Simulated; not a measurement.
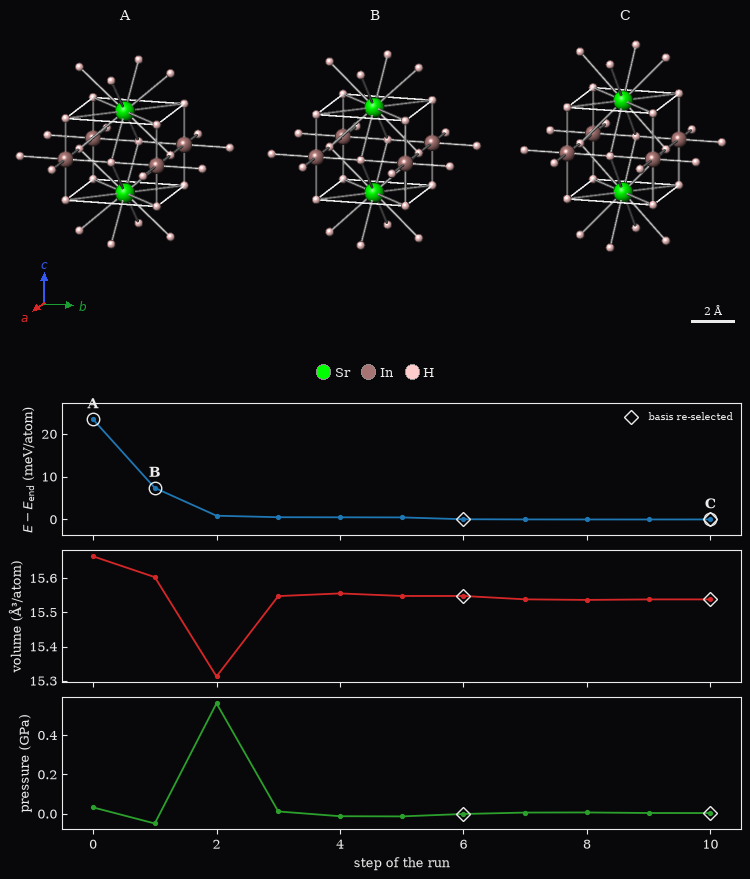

Frames of a relaxation of a crystal of SrInH3 (a generated structure, set up in P4/mmm), marked on the history of the run. A ball-and-stick model of the cell of the calculation, seen slightly off an axis.

The calculation used DFT PBE, scalar-relativistic, plane waves, PAW. Settings: plane-wave cutoff 420 eV; k-point mesh 8 × 8 × 10; occupations gaussian; smearing width 0.1 eV; no spin polarisation; cell and atoms relaxed; force threshold 0.01 eV/Å; at most 80 steps.

**What happens along the run?**

No atom moves by more than 0.005 Å relative to the cell. The volume changes by −0.8 %, with a = b 4.461 → 4.198 Å (−5.9 %), c 3.935 → 4.408 Å (+12.0 %). Near-neighbour distances that change, for instance: H–In 1.968 → 2.204 Å, H–Sr 3.154 → 2.969 Å, H–In 2.230 → 2.099 Å, H–Sr 2.974 → 3.044 Å. The space group stays P4/mmm (No. 123). The energy falls by 23.4 meV per atom in 8 accepted moves (10 points after the start). All forces vanish by symmetry, so only the cell relaxes. The pressure goes from 0.03 to 0.00 GPa. At 2 points the geometry stayed and the basis and grid were re-selected for the new cell (energy shift of 0.4 meV per atom at most each time). From step 0 to 1: volume −0.4 %, energy −16.0 meV per atom. From step 1 to 10: volume −0.4 %, energy −7.4 meV per atom.

| step | E − E(0), meV/atom | pressure, GPa | volume, Å³/atom | note |
| --- | --- | --- | --- | --- |
| 0 | 0.00 | 0.03 | 15.663 |  |
| 1 | -16.05 | -0.05 | 15.603 |  |
| 2 | -22.56 | 0.56 | 15.313 |  |
| 3 | -22.91 | 0.01 | 15.547 |  |
| 4 | -22.93 | -0.01 | 15.555 |  |
| 5 | -22.95 | -0.01 | 15.548 |  |
| 6 | -23.38 | 0.00 | 15.548 | same geometry, new basis |
| 7 | -23.43 | 0.01 | 15.538 |  |
| 8 | -23.43 | 0.01 | 15.536 |  |
| 9 | -23.44 | 0.00 | 15.538 |  |
| 10 | -23.43 | 0.00 | 15.538 | same geometry, new basis |

The PBE cell relaxation behind this (5 atoms in its input) needed 69 s of wall time on one thread of Arm Neoverse V2, with a peak memory of 0.41 GiB. Launch command: `dft run input.yaml --threads 1 --pin off --max-ram 2560MiB --backend cpu --events-out ev --progress --plain --runs-dir out`. The host was shared, and the program was a development build.
